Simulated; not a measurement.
# ZnSb2: a trial structure relaxed, part 2 of 2

Where does this trial cell of ZnSb2 go when cell and atoms are let free?

DFT PBE+D3(BJ), scalar-relativistic, plane waves, PAW. The steps go on from the part before.

## 4. Final relaxation

The end of the coarse run is made exact in the group found at a tolerance of 0.06 Å and reduced to its primitive cell.

The input, input.yaml:

```yaml
crystal:
  lattice:
    - [4.1187332752, 0.0, 0.0]
    - [-2.0593666376, 3.5669276478, 0.0]
    - [0.0, 0.0, 4.8680745873]
  atoms:
    - { symbol: Zn, position: [0.0, 0.0, 0.0] }
    - { symbol: Sb, position: [0.3333333333, 0.6666666667, 0.6977947683] }
    - { symbol: Sb, position: [0.6666666667, 0.3333333333, 0.3022052317] }
basis:
  ecutwfc: 420
kpoints:
  mp_grid: { grid: [12, 12, 10] }
hamiltonian:
  xc: pbe
  dispersion: d3bj
scf:
  occupations: { method: gaussian, width: 0.1 }
output:
  forces: true
  stress: true
  eigenvalues: true
  write_density: true
  write_potential: true
  elf: true
  volumetric_format: npy
relax:
  adjacent_minimum: "off"
  f_tol: 0.01
  max_steps: 80
  cell: { stress_tol: 0.05 }
```

Run with:

```
> dft run input.yaml --threads 1 --pin off --max-ram 2560MiB --backend cpu --events-out ev --progress --plain --runs-dir out
```

Standard output, shortened:

```text
Warning: RAYON_NUM_THREADS=1 ignored (pool sized by the plan → 1); use --threads N
[...]
Pseudopotentials: kind: paw
Pseudopotential: Zn, paw, valence charge 12, recommended cutoff 420 eV (normal), Zn.paw
Pseudopotential: Sb, paw, valence charge 15, recommended cutoff 420 eV (normal), Sb.paw
Functional definition: PBE
[...]
Crystal: 3 atoms, lattice volume = 71.518 Å³
Basis set: ecut = 420 eV, 1385 PW (Γ), exchange–correlation on 60×60×72 points (8 copies of the dense FFT grid, shifted against one another)
Bands: 26, of which v1, the nominal top of the filled ones, is band 21 counted from 1 (20 counted from 0)
Symmetry: 12 space group operations
Space group: P-3m1 (ITA 164), of the structure as read, at distance tolerance 4.2e-5 Å
k-points: 162 of 1440
[...]
SCF iter   1: F=—  HF=-16289.108940 eV  |F-HF|=—  |Δ(HF+E_count)|=         —  Δρ=1.45e-3  dr2=1.20e-3  ethr=1.77e-3  ⟨swp⟩=6.4  Hψ=20219  notcnv=0
[...]
--- Stress (GPa, compression-positive) ---
        0.022392      -0.000000       0.000000
       -0.000000       0.022392       0.000000
        0.000000       0.000000       0.004153
  P = ⅓ Tr σ = 0.0163 GPa (0.163 kbar)
--- Band table (eV; the first three rows and the last of 162) ---
[... band rows left out ...]
[...]
--- Relaxed structure (4 steps of the walk, 4 accepted, 1 SCFs on fresh bases) ---
  F+E_penalty+E_count = -16289.11633579 eV   max|allowed force component| = 4.108e-3 eV/Å   (the final SCF, on the basis selected at the relaxed cell)
  cell:  # Å, volume = 71.9043 Å³
    - [4.081547935562489, 5.987869896705694e-33, 7.802167375652743e-18]
    - [-2.0407739677812446, 3.534724198961047, -1.9505418439131887e-18]
    - [9.221653889468822e-18, 2.662062177729192e-18, 4.983958411289043]
  atoms:
    - { symbol: Zn, position: [-8.928102331694555e-35, 4.988125426424314e-35, 0.0] }
    - { symbol: Sb, position: [0.3333333333333333, 0.6666666666666666, 0.691051709294786] }
    - { symbol: Sb, position: [0.6666666666666666, 0.3333333333333333, 0.30894829070521396] }
```

Wall time 2.7 min (1 thread of Intel Xeon at 2.50GHz (Skylake/Cascade Lake), shared host); peak memory 0.56 GiB.

Step by step:

| step | E - E(step 1) (eV/cell) | largest force component (eV/Å) | pressure (GPa) | volume (Å³) |
| --- | --- | --- | --- | --- |
| 1 | 0.0000 | 0.1374 | 0.14 | 71.52 |
| 2 | -0.0051 | 0.1077 | 0.61 | 71.39 |
| 3 | -0.0079 | 0.0105 | -0.22 | 72.18 |
| 4 | -0.0082 | 0.0042 | 0.02 | 71.90 |
| 5 | -0.0083 | 0.0041 | 0.02 | 71.90 |

Step 1 is the start. Step 5 repeats the geometry before it on a plane-wave basis chosen anew for that cell, so its energy need not be comparable with the rows above.

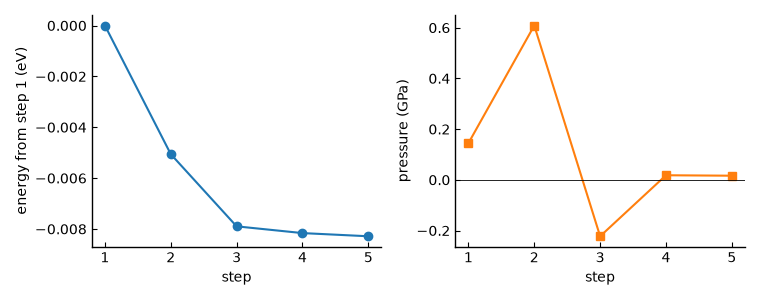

Energy and pressure along the relaxation.

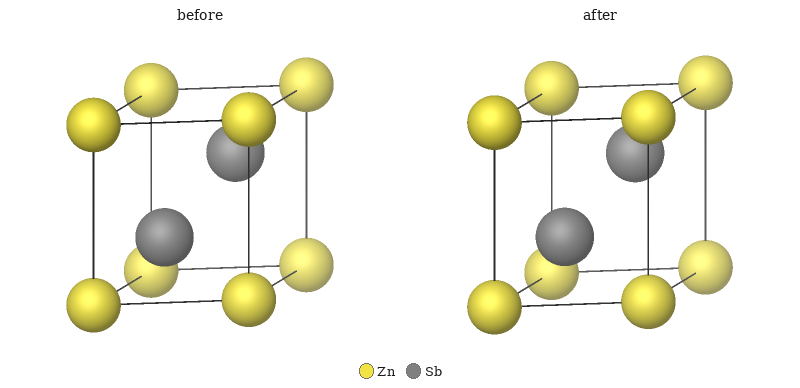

Before and after, at one scale.

|  | before | after | change |
| --- | --- | --- | --- |
| a (Å) | 4.119 | 4.082 | -0.9 % |
| b (Å) | 4.119 | 4.082 | -0.9 % |
| c (Å) | 4.868 | 4.984 | +2.4 % |
| volume (Å³/atom) | 23.84 | 23.97 | +0.5 % |
| shortest distance (Å) | 2.796 | 2.815 | +0.7 % |
| space group (0.01 Å) | P-3m1 | P-3m1 | same |

Forces and stress were held to the start's 12 operations: a distortion of lower symmetry was not tested.

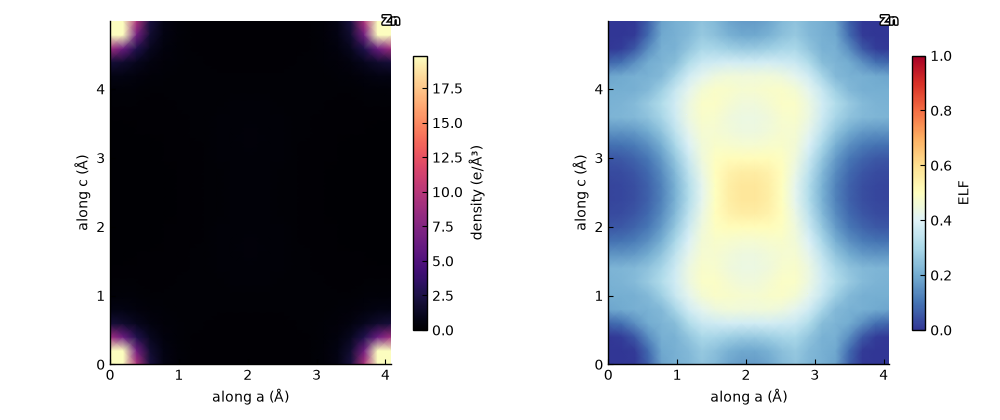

Density (left) and ELF (right) in a lattice plane of the grid's cell (edges 4.08 and 4.98 Å, at 0.000 of the third edge), which holds Zn. Only atoms in the plane are labelled; the density scale stops at 19.86 e/Å³. Both are smooth fields of the valence electrons: close to the nuclei they are not physical.

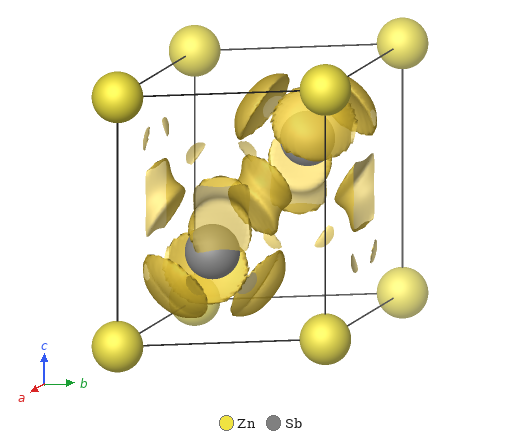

Surface of ELF = 0.48, drawn in one cell.

The highest ELF values outside the cores: 0.58 on the Sb–Sb line, 1.5 Å from Sb; 0.54 on the Sb–Zn line, 1.3 Å from Sb.

## 5. Results

What follows sums up all 2 parts. Changes of volume or cell count from the first structure of part 1.

```
                              quantity                                                                       value
symmetry at the end (tolerance 0.05 Å)                                                 space group P-3m1 (No. 164)
                     conventional cell  a = 4.082 Å, b = 4.082 Å, c = 4.984 Å, α = 90.00°, β = 90.00°, γ = 120.00°
                                volume                                                               23.97 Å³/atom
              energy over the elements                                                               +0.08 eV/atom
                       gap on the mesh                                                                none (metal)
```

**Reading.** The space group P-3m1 (No. 164) is kept, and the volume per atom shrinks by 24.6 % from the first guess. The formation energy is positive, so the separate elements lie lower. No finished test with a distortion of lower symmetry is shown, so the end may be a saddle point. The runs treat Sb without spin-orbit coupling.
